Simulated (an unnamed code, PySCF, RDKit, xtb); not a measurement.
# C3H11OSi+: from the formula to a structure, part 3 of 3

Task: start from the formula C3H11OSi+ (charge +1), draw up candidate structures, narrow them down in stages, and characterise the one that lies lowest at 298.15 K.

xtb, the unnamed code and PySCF; isolated molecules. The steps go on from the part before.

### Step 14. Frequencies after a tight-binding relaxation (GFN2-xTB)

The input, start.xyz:

```xyz
16
c921c
C      1.881909    -0.357061     0.583670
C     -0.004859     2.783104    -1.628091
C     -1.060604    -0.190024    -1.489761
O      1.473772     0.718837    -0.306740
Si    -0.274666     1.247642    -0.643156
H      1.995447    -1.285540     0.009907
H      1.091075    -0.456522     1.335965
H      2.820444    -0.063154     1.068190
H      2.175548     0.997121    -0.916816
H     -0.703197     1.445342     0.761719
H      0.595696     3.527719    -1.083990
H     -0.987934     3.241811    -1.828976
H      0.457279     2.578315    -2.606666
H     -2.122704     0.047185    -1.671507
H     -1.035374    -1.102784    -0.875258
H     -0.596757    -0.398649    -2.465994
```

Started as:

```bash
$ xtb start.xyz --gfn 2 --ohess tight --chrg 1
```

The log of the run (excerpt; [...] marks lines left out):

```text
[...]
         ::                     SUMMARY                     ::
         :::::::::::::::::::::::::::::::::::::::::::::::::::::
         :: total energy             -17.411336541443 Eh    ::
         :: gradient norm              0.000292181845 Eh/a0 ::
         :: HOMO-LUMO gap              5.561296904296 eV    ::
         ::.................................................::
         :: SCC energy               -17.624350841502 Eh    ::
         :: -> isotropic ES            0.108033968476 Eh    ::
         :: -> anisotropic ES         -0.005127920902 Eh    ::
         :: -> anisotropic XC          0.001464641385 Eh    ::
         :: -> dispersion             -0.007352548519 Eh    ::
         :: repulsion energy           0.213014300059 Eh    ::
         :: add. restraining           0.000000000000 Eh    ::
         :: total charge               1.000000000000 e     ::
         :::::::::::::::::::::::::::::::::::::::::::::::::::::
[...]
          | TOTAL ENERGY              -17.411336541445 Eh   |
          | TOTAL ENTHALPY            -17.268222086413 Eh   |
          | TOTAL FREE ENERGY         -17.312854114571 Eh   |
          | GRADIENT NORM               0.000292196629 Eh/α |
[...]
```

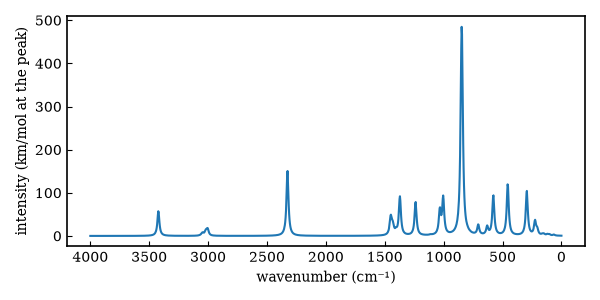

Harmonic infrared spectrum, unscaled, lines broadened by 10 cm⁻¹.

### Step 15. Electronic excitations (TD-B3LYP/def2-SVPD)

An in-house driver calls PySCF's response routines at TD-B3LYP/def2-SVPD; it has no typed input.

The log of the run:

```text
coarse grid: 12792 points
cycle   1  E = -485.0880462934  dE =  3.750e-01  |g| = 5.636e-01  |ddm| = 5.122e+00
cycle   2  E = -485.0622649740  dE =  2.578e-02  |g| = 6.607e-01  |ddm| = 1.278e+00
cycle   3  E = -485.1586004329  dE = -9.634e-02  |g| = 8.295e-02  |ddm| = 6.448e-01
cycle   4  E = -485.1598288546  dE = -1.228e-03  |g| = 3.305e-02  |ddm| = 1.172e-01
cycle   5  E = -485.1600646307  dE = -2.358e-04  |g| = 5.770e-03  |ddm| = 3.554e-02
cycle   6  E = -485.1600732019  dE = -8.571e-06  |g| = 1.364e-03  |ddm| = 1.042e-02
final grid: 115856 points
cycle   7  E = -485.2363566914  dE = -3.568e-05  |g| = 6.063e-03  |ddm| = 7.879e-02
cycle   8  E = -485.2363524337  dE =  4.258e-06  |g| = 7.522e-03  |ddm| = 1.536e-02
cycle   9  E = -485.2363658343  dE = -1.340e-05  |g| = 8.342e-04  |ddm| = 7.801e-03
cycle  10  E = -485.2363659739  dE = -1.396e-07  |g| = 1.653e-04  |ddm| = 9.943e-04
cycle  11  E = -485.2363659786  dE = -4.760e-09  |g| = 5.156e-05  |ddm| = 1.965e-04
cycle  12  E = -485.2363659793  dE = -6.700e-10  |g| = 1.038e-05  |ddm| = 8.540e-05
converged SCF energy = -485.2363659793

Static polarisability (au): isotropic 63.367, principal 56.748 63.945 69.407

Singlet excitations
state   eV       nm        f      main configurations
  1   7.2672    170.6   0.00033   H->L 0.97
  2   7.6017    163.1   0.00198   H-1->L 0.97
  3   8.3828    147.9   0.02340   H->L+1 0.88, H-2->L 0.09
  4   8.6151    143.9   0.00654   H-2->L 0.81, H->L+1 0.08
  5   8.7518    141.7   0.02669   H-1->L+1 0.90
  6   9.1604    135.3   0.01051   H->L+2 0.93
  7   9.2739    133.7   0.00851   H-4->L 0.72, H-5->L 0.09
  8   9.3240    133.0   0.00910   H-3->L 0.74

Triplet excitations (Tamm-Dancoff, eV): 6.9870 7.2953 8.0128
```

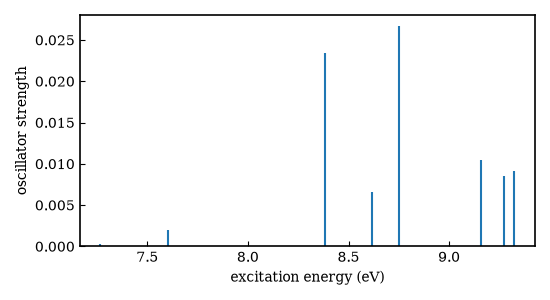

Vertical excitations as sticks.

The roots found:

```
excited state  energy (eV)  strength
            1        7.267    0.0003
            2        7.602    0.0020
            3        8.383    0.0234
            4        8.615    0.0065
            5        8.752    0.0267
            6        9.160    0.0105
            7        9.274    0.0085
            8        9.324    0.0091
```

### Step 16. NMR shieldings (GIAO PBE0/pcSseg-1)

An in-house driver calls PySCF's response routines at GIAO PBE0/pcSseg-1; it has no typed input.

The log of the run:

```text
coarse grid: 12792 points
cycle   1  E = -484.9461296067  dE =  4.166e-01  |g| = 5.114e-01  |ddm| = 3.238e+00
cycle   2  E = -484.9405483538  dE =  5.581e-03  |g| = 5.447e-01  |ddm| = 7.115e-01
cycle   3  E = -485.0019722938  dE = -6.142e-02  |g| = 6.481e-02  |ddm| = 3.729e-01
cycle   4  E = -485.0026474656  dE = -6.752e-04  |g| = 2.830e-02  |ddm| = 6.184e-02
cycle   5  E = -485.0028027813  dE = -1.553e-04  |g| = 4.696e-03  |ddm| = 2.015e-02
cycle   6  E = -485.0028077714  dE = -4.990e-06  |g| = 1.102e-03  |ddm| = 4.934e-03
final grid: 115856 points
cycle   7  E = -485.0411530801  dE = -2.326e-05  |g| = 1.084e-02  |ddm| = 1.867e-02
cycle   8  E = -485.0411372158  dE =  1.586e-05  |g| = 1.434e-02  |ddm| = 1.405e-02
cycle   9  E = -485.0411768514  dE = -3.964e-05  |g| = 1.301e-03  |ddm| = 8.115e-03
cycle  10  E = -485.0411771912  dE = -3.398e-07  |g| = 1.291e-04  |ddm| = 9.323e-04
cycle  11  E = -485.0411771944  dE = -3.153e-09  |g| = 4.542e-05  |ddm| = 1.338e-04
cycle  12  E = -485.0411771948  dE = -4.524e-10  |g| = 1.059e-05  |ddm| = 4.783e-05
converged SCF energy = -485.0411771948

GIAO shielding tensors (ppm)
atom      isotropic    diamagn.    paramagn.     s11        s22        s33       span
  0 C      120.604     247.698    -127.093     84.789     91.296    185.729    100.940
  1 C      186.895     256.151     -69.255    174.876    189.930    195.879     21.003
  2 C      185.920     258.823     -72.903    173.962    189.239    194.558     20.596
  3 O      306.767     399.937     -93.170    257.409    301.873    361.017    103.608
  4 Si     263.595     882.248    -618.653    181.225    284.763    324.797    143.573
  5 H       26.845      29.580      -2.734     22.937     24.559     33.041     10.104
  6 H       26.974      30.637      -3.663     23.637     24.774     32.511      8.874
  7 H       26.632      27.239      -0.607     22.587     24.070     33.239     10.651
  8 H       28.333      31.856      -3.523     17.462     26.001     41.537     24.075
  9 H       25.749      30.549      -4.800     22.729     24.201     30.318      7.589
 10 H       30.121      28.213       1.907     25.377     27.289     37.695     12.318
 11 H       30.092      26.908       3.184     25.454     26.717     38.107     12.652
 12 H       30.323      28.694       1.628     26.128     28.020     36.820     10.692
 13 H       30.249      29.418       0.831     25.745     26.866     38.136     12.391
 14 H       30.011      33.435      -3.424     25.320     27.904     36.810     11.489
 15 H       30.297      30.544      -0.247     26.202     27.746     36.942     10.740
```

Isotropic shieldings, averaged over atoms that the bond graph makes equivalent (absolute, not shifts):

```
                       atoms  shielding (ppm)
                          C1            120.6
                      C2, C3            186.4
                          O4            306.8
                         Si5            263.6
                  H6, H7, H8            26.82
                          H9            28.33
                         H10            25.75
H11, H12, H13, H14, H15, H16            30.18
```

### Step 17. One electron fewer at the same geometry (PBE0/def2-SVPD)

The input, input.yaml:

```yaml
crystal:
  periodic: [false, false, false]
  atoms:
    - {symbol: C, position_ang: [1.881909, -0.357061, 0.583670]}
    - {symbol: C, position_ang: [-0.004859, 2.783104, -1.628091]}
    - {symbol: C, position_ang: [-1.060604, -0.190024, -1.489761]}
    - {symbol: O, position_ang: [1.473772, 0.718837, -0.306740]}
    - {symbol: Si, position_ang: [-0.274666, 1.247642, -0.643156]}
    - {symbol: H, position_ang: [1.995447, -1.285540, 0.009907]}
    - {symbol: H, position_ang: [1.091075, -0.456522, 1.335965]}
    - {symbol: H, position_ang: [2.820444, -0.063154, 1.068190]}
    - {symbol: H, position_ang: [2.175548, 0.997121, -0.916816]}
    - {symbol: H, position_ang: [-0.703197, 1.445342, 0.761719]}
    - {symbol: H, position_ang: [0.595696, 3.527719, -1.083990]}
    - {symbol: H, position_ang: [-0.987934, 3.241811, -1.828976]}
    - {symbol: H, position_ang: [0.457279, 2.578315, -2.606666]}
    - {symbol: H, position_ang: [-2.122704, 0.047185, -1.671507]}
    - {symbol: H, position_ang: [-1.035374, -1.102784, -0.875258]}
    - {symbol: H, position_ang: [-0.596757, -0.398649, -2.465994]}
basis:
  gaussian:
    orbitals: def2-SVPD
total_charge: 2
magnetization:
  spin_polarized: true
  initial_magnetization: 1
hamiltonian:
  xc: {name: PBE0}
```

Started as:

```bash
$ dft run input.yaml --threads 2 --pin off --max-ram 4350MiB --events-out events.jsonl --progress --plain --runs-dir runs
```

The log of the run (excerpt; [...] marks lines left out):

```text
Warning: RAYON_NUM_THREADS=2 ignored (pool sized by the plan → 2); use --threads N
Functional definition: PBE0
  name "PBE0"
[...]
1641 factors; their error is unknown
[...]
mean field -13177.84019548 eV, -484.2766949229 hartree, gradient 1.4e-5 eV, S^2 0.755390; 2 other end points of the search recorded, 0 dependent functions left out
reference -13177.84023483 eV, -484.2766963690 hartree; 25, 24 occupied and 170, 171 virtual orbitals, 1641 factors
Total energy: -13177.84023483 eV, -484.2766963690 hartree
```

Run time: 43 s. Hardware: 2 threads of Intel Xeon at 2.50GHz (Skylake/Cascade Lake), shared host; peak memory 0.68 GiB.

Difference from the parent: 15.80 eV.

### Step 18. One electron more at the same geometry (PBE0/def2-SVPD)

The input, input.yaml:

```yaml
crystal:
  periodic: [false, false, false]
  atoms:
    - symbol: C
      position_ang: [1.881909, -0.357061, 0.583670]
    - symbol: C
      position_ang: [-0.004859, 2.783104, -1.628091]
    - symbol: C
      position_ang: [-1.060604, -0.190024, -1.489761]
    - symbol: O
      position_ang: [1.473772, 0.718837, -0.306740]
    - symbol: Si
      position_ang: [-0.274666, 1.247642, -0.643156]
    - symbol: H
      position_ang: [1.995447, -1.285540, 0.009907]
    - symbol: H
      position_ang: [1.091075, -0.456522, 1.335965]
    - symbol: H
      position_ang: [2.820444, -0.063154, 1.068190]
    - symbol: H
      position_ang: [2.175548, 0.997121, -0.916816]
    - symbol: H
      position_ang: [-0.703197, 1.445342, 0.761719]
    - symbol: H
      position_ang: [0.595696, 3.527719, -1.083990]
    - symbol: H
      position_ang: [-0.987934, 3.241811, -1.828976]
    - symbol: H
      position_ang: [0.457279, 2.578315, -2.606666]
    - symbol: H
      position_ang: [-2.122704, 0.047185, -1.671507]
    - symbol: H
      position_ang: [-1.035374, -1.102784, -0.875258]
    - symbol: H
      position_ang: [-0.596757, -0.398649, -2.465994]
basis:
  gaussian:
    orbitals: def2-SVPD
magnetization:
  spin_polarized: true
  initial_magnetization: 1
scf:
  lower_state_search: off
hamiltonian:
  xc: pbe0
```

Started as:

```bash
$ dft run input.yaml --threads 2 --pin off --max-ram 4350MiB --events-out events.jsonl --progress --plain --runs-dir runs
```

The log of the run (excerpt; [...] marks lines left out):

```text
Warning: RAYON_NUM_THREADS=2 ignored (pool sized by the plan → 2); use --threads N
Functional definition: PBE0
  name "PBE0"
[...]
1641 factors; their error is unknown
[...]
mean field -13197.01794950 eV, -484.9814643839 hartree, gradient 5.4e-6 eV, S^2 0.751596; 0 other end points of the search recorded, 0 dependent functions left out
reference -13197.01799701 eV, -484.9814661300 hartree; 26, 25 occupied and 169, 170 virtual orbitals, 1641 factors
Total energy: -13197.01799701 eV, -484.9814661300 hartree
Checks for a lower state left out: stability, starts, cluster_reference, orbital_swaps, neighbouring_geometries, increment
```

Run time: 22 s. Hardware: 2 threads of Intel Xeon at 2.50GHz (Skylake/Cascade Lake), shared host; peak memory 0.6 GiB.

Parent less the species with the added electron: 3.38 eV.

### Step 19. The triplet at the same geometry (PBE0/def2-SVPD)

The input, input.yaml:

```yaml
crystal:
  periodic: [false, false, false]
  atoms:
    - {symbol: C, position_ang: [1.881909, -0.357061, 0.583670]}
    - {symbol: C, position_ang: [-0.004859, 2.783104, -1.628091]}
    - {symbol: C, position_ang: [-1.060604, -0.190024, -1.489761]}
    - {symbol: O, position_ang: [1.473772, 0.718837, -0.306740]}
    - {symbol: Si, position_ang: [-0.274666, 1.247642, -0.643156]}
    - {symbol: H, position_ang: [1.995447, -1.285540, 0.009907]}
    - {symbol: H, position_ang: [1.091075, -0.456522, 1.335965]}
    - {symbol: H, position_ang: [2.820444, -0.063154, 1.068190]}
    - {symbol: H, position_ang: [2.175548, 0.997121, -0.916816]}
    - {symbol: H, position_ang: [-0.703197, 1.445342, 0.761719]}
    - {symbol: H, position_ang: [0.595696, 3.527719, -1.083990]}
    - {symbol: H, position_ang: [-0.987934, 3.241811, -1.828976]}
    - {symbol: H, position_ang: [0.457279, 2.578315, -2.606666]}
    - {symbol: H, position_ang: [-2.122704, 0.047185, -1.671507]}
    - {symbol: H, position_ang: [-1.035374, -1.102784, -0.875258]}
    - {symbol: H, position_ang: [-0.596757, -0.398649, -2.465994]}
basis:
  gaussian:
    orbitals: def2-SVPD
total_charge: 1
magnetization:
  spin_polarized: true
  initial_magnetization: 2
hamiltonian:
  xc: {name: PBE0}
```

Started as:

```bash
$ dft run input.yaml --threads 2 --pin off --max-ram 4350MiB --events-out events.jsonl --progress --plain --runs-dir runs
```

The log of the run (excerpt; [...] marks lines left out):

```text
Warning: RAYON_NUM_THREADS=2 ignored (pool sized by the plan → 2); use --threads N
Functional definition: PBE0
  name "PBE0"
[...]
1641 factors; their error is unknown
[...]
mean field -13186.40449752 eV, -484.5914272179 hartree, gradient 1.6e-5 eV, S^2 2.004773; 5 other end points of the search recorded, 0 dependent functions left out
reference -13186.40453720 eV, -484.5914286762 hartree; 26, 24 occupied and 169, 171 virtual orbitals, 1641 factors
Total energy: -13186.40453720 eV, -484.5914286762 hartree
```

It took 68 s on 2 threads of Intel Xeon at 2.50GHz (Skylake/Cascade Lake), shared host; peak memory 0.69 GiB.

It lies 7.23 eV above the singlet.

### Step 20. Summary of results

This closing draws on all 3 parts.

| quantity | value |
| --- | --- |
| lowest structure found | C[OH+][SiH](C)C, singlet, C1 |
| next finalist | CC[OH+][SiH2]C, singlet, 8.6 kcal/mol higher in G |
| share at equilibrium, among the finalists | 100.0 % |
| funnel | 65 starts, 64 minima at GFN2-xTB, 18 screening runs, 6 relaxed, 3 ranked |
| harmonic wavenumbers, lowest and highest (PBE0-D3(BJ)/def2-SVP) | 61 and 3800 cm⁻¹ |
| rotational constants, same geometry | 0.1649, 0.08729, 0.06448 cm⁻¹ |
| HOMO energy (PBE0/def2-SVPD) | -13.74 eV |
| LUMO energy (PBE0/def2-SVPD) | -4.91 eV |
| HOMO–LUMO gap (PBE0/def2-SVPD) | 8.83 eV |
| lowest excitation (TD-B3LYP/def2-SVPD) | 7.27 eV (f = 0.000) |
| strongest of the states computed, same level | 8.75 eV (f = 0.027) |
| lowest triplet excitation, same level, Tamm-Dancoff | 6.99 eV |
| vertical ionisation energy | 15.80 eV |
| vertical recombination energy (electron added) | 3.38 eV |
| vertical triplet less singlet | +7.23 eV |

What this shows: `C[OH+][SiH](C)C` comes out lowest. The margin of 8.6 kcal/mol over the next finalist is beyond the usual error of the last level; it says nothing of structures that weren't ranked. HF/STO-3G, r2SCAN-D4/def2-SVP, PBE0-D3(BJ)/def2-SVP, HF/def2-SVP and MP2/def2-SVP already put its bonding pattern lowest among the structures in one piece; GFN2-xTB favours the singlet CC(C)[OH+][SiH3] (c432a, not a finalist). 11 minima inside the window were never screened. The search is not exhaustive (a finite list of starts, one conformer a finalist), so a lower isomer can't be ruled out. Patterns outside the rules of the enumeration were met only by chance.
